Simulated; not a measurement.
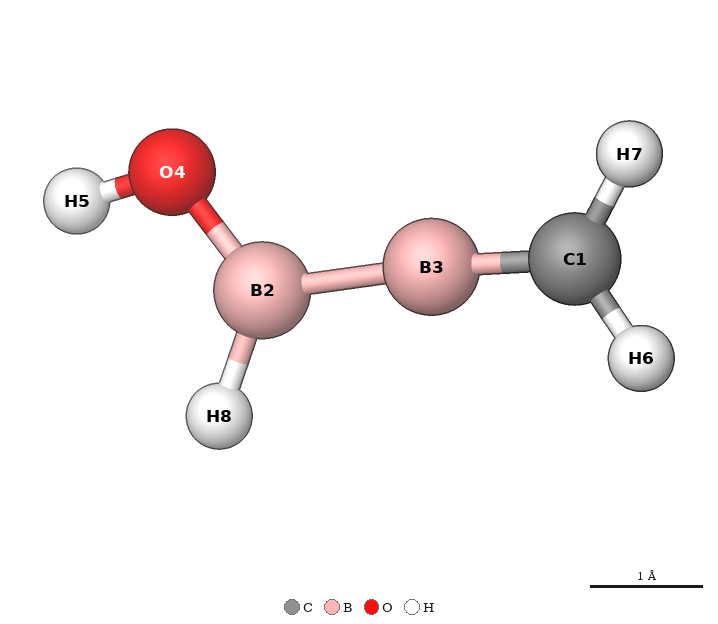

The view is orthographic, and the bar gives the scale. The geometry was computed by an optimisation with PBE0-D4/def2-TZVP. No frequency run is at hand to confirm it as a minimum.

Give an XYZ file in the frame of the picture: x to the right, y up, z towards the viewer, origin at the mean of the atomic positions.

```xyz
8
CH4B2O
C    1.78   0.05   0.73
B   -1.01  -0.23  -0.43
B    0.50  -0.02   0.20
O   -1.82   0.83  -0.70
H   -2.67   0.57  -1.07
H    2.37  -0.84   0.93
H    2.26   0.99   0.98
H   -1.40  -1.35  -0.64
```

Timing: the PBE0-D4/def2-TZVP run behind this (8 atoms in its input) took 15 s of wall time on 2 threads of Intel Xeon at 2.6 GHz. The host was shared, so the time is rough. The program was a development build.
